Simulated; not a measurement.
Run report: SiNH₇F₂, molecular dynamics (part 3 of 3)

The same run, continued: SiNH₇F₂; UKS B3LYP-D4/STO-3G. It belongs to a series of runs on one base structure; here: dynamics from the start.

Geometry of the input (Å):
```
Si -0.8872  -0.7108  -0.6424
F  0.6624  0.2125  -1.5150
H  -0.0379  -1.8601  -0.9087
H  -1.9971  -1.3241  0.1435
H  -1.5931  0.2908  -1.4213
H  1.0858  0.7873  0.7804
N  -0.0873  0.2280  1.0820
H  1.5161  0.7447  -0.8660
F  2.0330  1.1594  0.1320
H  -0.7296  0.9325  1.4079
H  0.0349  -0.4603  1.8075
```

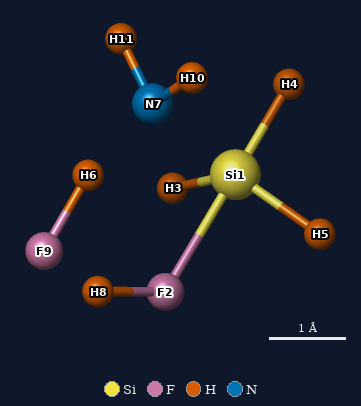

**Figure 1.** The geometry at step 92 of the log (ball-and-stick view, seen at a tilt; atoms are numbered from 1 in the order of the input).

Trajectory as extended XYZ, continued:
```
11
Properties=species:S:1:pos:R:3:forces:R:3 step=33 time_fs=16.5 energy=-14724.34514 temperature=659.9
Si   -0.8121   -0.6388   -0.5639   -0.0846  -0.1619  -3.2193
F     0.6603    0.2076   -1.4742   -0.7047  -0.4172  -0.2064
H    -0.3459   -1.8417   -1.2383    0.2811  -0.2364   0.7240
H    -1.8212   -1.1685    0.3276   -0.3728  -0.2548   0.0104
H    -1.6614   -0.0823   -1.6548    0.3580   0.3235   1.0465
H     1.0756    0.7081    0.7874    0.2030   0.4706  -1.3068
N    -0.0641    0.1906    0.9106   -0.3318   0.2603   1.8069
H     1.4511    0.6806   -0.8393   -0.4076   0.1059   0.7878
F     1.9262    1.1110    0.1356    0.7408   0.0884   0.2816
H    -0.7836    0.9006    1.2693    0.7052  -0.7625   0.0677
H     0.0035   -0.5683    1.6500   -0.3867   0.5841   0.0075
11
Properties=species:S:1:pos:R:3:forces:R:3 step=42 time_fs=21.0 energy=-14724.05403 temperature=409.7
Si   -0.7823   -0.6165   -0.5566   -0.7819  -1.6924  -2.2345
F     0.6399    0.1974   -1.4545   -0.1418  -0.1858  -0.8569
H    -0.3538   -1.8333   -1.2183    0.2900  -0.3749   0.7016
H    -1.7647   -1.0761    0.4245   -0.6388  -0.6221  -0.7173
H    -1.5960   -0.0730   -1.5923   -0.6609   0.8737  -0.0311
H     1.0308    0.7335    0.6168   -0.7362  -0.2215   1.6674
N    -0.0573    0.1761    0.8728    0.6453   0.4612   0.9140
H     1.4225    0.6668   -0.8329    0.1550   0.2143   0.2433
F     1.8981    1.0967    0.1414    2.1936   0.8907  -1.3410
H    -0.7904    0.8391    1.1664   -0.3877   0.5028   0.8792
H    -0.0407   -0.5841    1.5790    0.0635   0.1540   0.7752
11
Properties=species:S:1:pos:R:3:forces:R:3 step=50 time_fs=25.0 energy=-14724.08746 temperature=439.5
Si   -0.7607   -0.6056   -0.5643   -2.3580  -2.1537  -2.1363
F     0.6200    0.1863   -1.4440    0.3748   0.0545  -0.6836
H    -0.3155   -1.8811   -1.0913    0.1798  -0.1208   0.1919
H    -1.8061   -1.0839    0.4075    0.1847  -0.1185  -0.9215
H    -1.6186    0.0583   -1.5157   -0.2682   0.2781  -0.0309
H     0.9425    0.7512    0.6544    1.4139   0.2901   0.7575
N    -0.0477    0.1686    0.8525   -2.6138   0.8825   4.6142
H     1.4162    0.6872   -0.7774   -0.1167  -0.2146  -0.6090
F     1.8889    1.0904    0.1379    1.3113   0.9220  -0.1467
H    -0.8326    0.8455    1.1976    1.3932  -0.8806  -0.3221
H    -0.0676   -0.5775    1.6312    0.4991   1.0610  -0.7137
11
Properties=species:S:1:pos:R:3:forces:R:3 step=58 time_fs=29.0 energy=-14724.17020 temperature=511.4
Si   -0.7514   -0.6060   -0.5833   -2.7975  -1.2866  -1.5960
F     0.6031    0.1757   -1.4396    0.7506   0.1603  -1.1101
H    -0.2476   -1.9412   -0.9351    0.1969   0.5173  -0.3569
H    -1.8350   -1.1163    0.2659   -0.0550  -0.0430   0.0732
H    -1.6719    0.2275   -1.4416    0.9030  -0.6653   0.2797
H     1.0094    0.7878    0.7976    0.3670  -0.4025  -1.2478
N    -0.0573    0.1708    0.8736    1.2012   0.6906   1.3764
H     1.3932    0.6819   -0.7899   -0.2469  -0.1224   0.3172
F     1.8914    1.0916    0.1323    1.1657   0.8444   0.2754
H    -0.7570    0.7974    1.2210   -1.8282   1.9328   0.7023
H    -0.0265   -0.4808    1.6469    0.3431  -1.6257   1.2868
11
Properties=species:S:1:pos:R:3:forces:R:3 step=67 time_fs=33.5 energy=-14724.18410 temperature=523.7
Si   -0.7584   -0.6151   -0.6133   -1.6550  -0.9994   1.5402
F     0.5919    0.1656   -1.4449    1.3440   0.4709  -1.0010
H    -0.1346   -1.9255   -0.8256    0.1851   0.3803  -0.7207
H    -1.8826   -1.1673    0.1160   -0.2544  -0.1945   0.4790
H    -1.5981    0.3222   -1.3339    0.1042  -0.0100  -0.7808
H     1.1299    0.7670    0.7895   -1.4945  -0.4424  -0.0388
N    -0.0643    0.1839    0.9284   -0.7629   0.6476   3.0611
H     1.3311    0.6550   -0.7698    0.2639   0.1408  -0.0451
F     1.9063    1.1012    0.1274    1.4350   0.5579  -0.5836
H    -0.8136    0.9103    1.3003    1.5098  -1.5684  -0.5260
H     0.0555   -0.5239    1.7564   -0.6752   1.0171  -1.3844
11
Properties=species:S:1:pos:R:3:forces:R:3 step=75 time_fs=37.5 energy=-14724.16496 temperature=507.6
Si   -0.7745   -0.6287   -0.6326   -0.5897  -0.0064   2.4217
F     0.5929    0.1605   -1.4581    1.2852   0.5813  -0.4626
H    -0.0099   -1.8537   -0.8356   -0.2868  -0.2402  -0.4135
H    -1.9523   -1.2354    0.0496    0.5718   0.2161   0.0423
H    -1.5076    0.3900   -1.3423   -0.6395  -0.0624  -0.6193
H     1.0519    0.6933    0.7420    0.1423   0.6935   0.1681
N    -0.0745    0.2013    1.0037    1.2128  -1.3378  -3.5318
H     1.3181    0.6540   -0.7536    0.9205   0.4597  -0.3529
F     1.9297    1.1137    0.1196   -0.7811  -0.6721  -0.1203
H    -0.7306    0.8748    1.3336   -1.7540   1.8576   1.1619
H     0.0484   -0.4872    1.7270   -0.0815  -1.4893   1.7063
11
Properties=species:S:1:pos:R:3:forces:R:3 step=83 time_fs=41.5 energy=-14724.02786 temperature=389.3
Si   -0.7937   -0.6420   -0.6400    0.7759   1.6826   0.6606
F     0.6046    0.1604   -1.4748    1.4526   1.0525   0.4037
H     0.0681   -1.8115   -0.9072   -0.9222  -0.3678   0.0211
H    -1.9518   -1.2785   -0.0003    0.2308   0.1130   0.2766
H    -1.4997    0.4320   -1.4335   -0.2907  -1.1802   0.3897
H     0.9820    0.7060    0.7239    1.0000   0.5415   0.2603
N    -0.0802    0.2077    1.0557   -1.9178  -0.7561   0.1212
H     1.4180    0.7063   -0.7921   -0.2910  -0.3230  -0.5250
F     1.9485    1.1220    0.1105   -1.1808  -0.5748   0.2086
H    -0.7685    0.9655    1.4677    1.2536  -1.5369  -0.7257
H     0.0100   -0.5579    1.8311   -0.1103   1.3493  -1.0911
11
Properties=species:S:1:pos:R:3:forces:R:3 step=92 time_fs=46.0 energy=-14724.06761 temperature=422.6
Si   -0.8102   -0.6469   -0.6427    1.5970   1.1133   1.3540
F     0.6316    0.1703   -1.4903    1.1580   1.0266   0.3507
H     0.0001   -1.8249   -0.9907   -0.6485  -0.1449  -0.0238
H    -1.9183   -1.3099   -0.0005   -0.2700  -0.0113   0.6004
H    -1.5477    0.2938   -1.4864   -0.2479  -0.3838  -0.0479
H     1.0488    0.7947    0.7399   -0.0327  -0.5993  -0.1461
N    -0.1026    0.2053    1.1046    1.2794  -0.3087  -3.9190
H     1.4781    0.7132   -0.8992   -0.9778  -0.4753   0.7907
F     1.9587    1.1259    0.1016   -0.8543  -0.2629  -0.1058
H    -0.6959    0.9070    1.5389   -1.4379   1.3122   0.2794
H    -0.0398   -0.4985    1.8425    0.4346  -1.2659   0.8674
11
Properties=species:S:1:pos:R:3:forces:R:3 step=100 time_fs=50.0 energy=-14724.17470 temperature=514.2
Si   -0.8165   -0.6451   -0.6372    0.1777  -0.3676   2.4781
F     0.6644    0.1870   -1.5014   -0.7747  -0.1881  -0.1635
H    -0.1615   -1.8637   -1.0696    0.1658  -0.0184  -0.1986
H    -1.9149   -1.3301    0.0852    0.3553   0.5147   0.1678
H    -1.6309    0.1034   -1.5396   -0.1063   0.4852  -0.5264
H     1.1173    0.8000    0.7435   -0.5526  -0.4359   0.1379
N    -0.1150    0.1999    1.1146    0.5306   0.2739  -1.0690
H     1.4072    0.6586   -0.8850    0.5571   0.5383   1.2105
F     1.9602    1.1268    0.0933   -0.6953  -0.3726   0.0034
H    -0.7530    0.9392    1.5878    0.3969  -0.9365  -1.0043
H    -0.0338   -0.5406    1.8955   -0.0546   0.5071  -1.0359
11
Properties=species:S:1:pos:R:3:forces:R:3 step=108 time_fs=54.0 energy=-14724.17612 temperature=514.6
Si   -0.8215   -0.6444   -0.6201   -0.2874  -0.2170  -0.1426
F     0.6923    0.2032   -1.5119   -1.4783  -0.5871   1.1968
H    -0.3076   -1.9010   -1.1706    0.3521   0.3364   0.2005
H    -1.8693   -1.2805    0.2019    0.1800   0.4226   0.0449
H    -1.7165   -0.0319   -1.6452    0.7895   0.1329   0.7133
H     1.1042    0.7420    0.7691   -0.6874   0.1148   0.3860
N    -0.1184    0.1965    1.1062    1.5422   0.3474  -2.0119
H     1.3809    0.6568   -0.7395    0.0418  -0.0314  -1.5371
F     1.9561    1.1248    0.0863   -0.5590  -0.2694   1.8081
H    -0.7992    0.8976    1.5268    0.2608  -0.3870  -0.3601
H    -0.0274   -0.5551    1.8464   -0.1543   0.1377  -0.2979
11
Properties=species:S:1:pos:R:3:forces:R:3 step=117 time_fs=58.5 energy=-14724.11159 temperature=459.0
Si   -0.8277   -0.6451   -0.6013    1.1029  -0.1134  -1.0817
F     0.7084    0.2149   -1.5144   -2.5737  -1.3590   0.4267
H    -0.4077   -1.8896   -1.2436    0.4594   0.0877   0.6240
H    -1.7977   -1.1599    0.3422   -0.4878  -0.2280  -0.1435
H    -1.6942   -0.1415   -1.6561    0.0766   0.7644   0.4045
H     0.9980    0.7060    0.8318    0.9425   0.8324  -0.9398
N    -0.1000    0.1957    1.0678    0.6835  -0.1593  -1.6354
H     1.3915    0.6760   -0.7709    0.7744   0.5240   0.1446
F     1.9450    1.1194    0.0947   -1.1613  -0.5203   1.8727
H    -0.8594    0.8319    1.4182    0.2293   0.1277   0.1851
H    -0.0408   -0.5835    1.7678   -0.0460   0.0437   0.1426
11
Properties=species:S:1:pos:R:3:forces:R:3 step=125 time_fs=62.5 energy=-14724.18168 temperature=520.0
Si   -0.8275   -0.6462   -0.5897    1.2675   0.2733   0.4140
F     0.7026    0.2150   -1.5114   -1.3565  -0.6825   0.5511
H    -0.4228   -1.8696   -1.2174    0.5381  -0.5722   0.4078
H    -1.7984   -1.0801    0.4355   -0.3306  -0.4420  -0.9221
H    -1.6588   -0.1219   -1.6044   -0.6406   1.0756  -0.3675
H     1.0143    0.7822    0.7683    0.3103  -0.1713  -0.4200
N    -0.0734    0.1933    1.0121   -0.7621   0.1671   0.1840
H     1.4758    0.7412   -0.8358   -0.8474  -0.5679   0.0209
F     1.9270    1.1113    0.1185    0.3540   0.5493   0.9590
H    -0.8954    0.8143    1.3584    1.2988  -0.6787  -0.2146
H    -0.0534   -0.6132    1.7289    0.1684   1.0495  -0.6126
11
Properties=species:S:1:pos:R:3:forces:R:3 step=133 time_fs=66.5 energy=-14724.27987 temperature=605.2
Si   -0.8213   -0.6458   -0.5773   -0.2705   0.6684  -0.5995
F     0.6855    0.2093   -1.5045   -0.5344  -0.3275   0.0727
H    -0.3620   -1.9153   -1.1255    0.1883   0.1619   0.3105
H    -1.8496   -1.0652    0.4013   -0.0931  -0.4018  -0.7577
H    -1.6884    0.0383   -1.5776    0.6486  -0.1388   0.6794
H     1.0536    0.8330    0.6659   -1.3677  -0.9878   1.2740
N    -0.0504    0.1921    0.9523    0.7017  -0.0023  -1.9836
H     1.4596    0.7384   -0.8814   -0.6880  -0.5320   0.5740
F     1.9127    1.1076    0.1482    2.2921   1.2324  -1.5041
H    -0.8150    0.7566    1.2953   -1.4231   1.5401   0.7286
H    -0.0373   -0.5489    1.6492    0.5461  -1.2128   1.2057
11
Properties=species:S:1:pos:R:3:forces:R:3 step=142 time_fs=71.0 energy=-14724.35261 temperature=667.5
Si   -0.8152   -0.6416   -0.5676   -0.1321   0.0866  -1.6875
F     0.6589    0.1982   -1.4970   -0.6300  -0.6327  -0.1025
H    -0.2593   -1.9398   -0.9720   -0.0487   0.4706  -0.0874
H    -1.9256   -1.1179    0.2448    0.0407  -0.1596   0.3126
H    -1.6279    0.2053   -1.4528    0.2928  -0.3323  -0.0051
H     0.9878    0.7724    0.7046    1.6505   0.6232  -0.1462
N    -0.0291    0.1890    0.8753   -3.8896  -0.9042   3.8101
H     1.3709    0.6759   -0.8072    0.8431   0.4526   0.6003
F     1.9132    1.1130    0.1704    0.3250   0.2220  -1.0173
H    -0.8187    0.8383    1.2884    1.5523  -1.0299  -0.5932
H     0.0622   -0.5647    1.6612   -0.0041   1.2036  -1.0840
11
Properties=species:S:1:pos:R:3:forces:R:3 step=150 time_fs=75.0 energy=-14723.99676 temperature=363.9
Si   -0.8107   -0.6372   -0.5677   -0.0090  -0.2869  -0.8723
F     0.6311    0.1837   -1.4901    1.2785   0.2907   1.2100
H    -0.1694   -1.8991   -0.8469    0.1298  -0.2441  -0.4708
H    -1.9836   -1.1910    0.1361    0.3697   0.1527   0.3448
H    -1.5330    0.3121   -1.3395   -0.7736   0.2875  -0.8315
H     1.0876    0.7688    0.7505   -0.9578  -0.1952  -0.0305
N    -0.0438    0.1779    0.8392    0.8874  -0.3287   0.6022
H     1.3781    0.6600   -0.6945   -0.7846  -0.5891  -2.4358
F     1.9199    1.1215    0.1816    1.7673   0.7343  -0.3088
H    -0.6779    0.8368    1.2410   -1.7930   1.6561   1.2180
H     0.1621   -0.4726    1.5846   -0.1146  -1.4773   1.5747
```

Results in brief:

- outcome: finished
- mean temperature over the second half: 503 K
- trajectory: 150 steps, 75 fs
- ensemble: nve
- temperature in the input: 100.0 K
- time step: 0.5 fs
- potential energy (last step): −14723.9969 eV
- mean-field energy (last step): −14723.7217 eV
- largest force (length of the vector) (last step): 2.728 eV/Å
- wall time: 5.6 min
- peak memory: 0.12 GiB

Notes:

So short a trajectory is not equilibrated.

Hardware: one thread of Arm Neoverse V2. The host was shared with other jobs. The program was a development build.
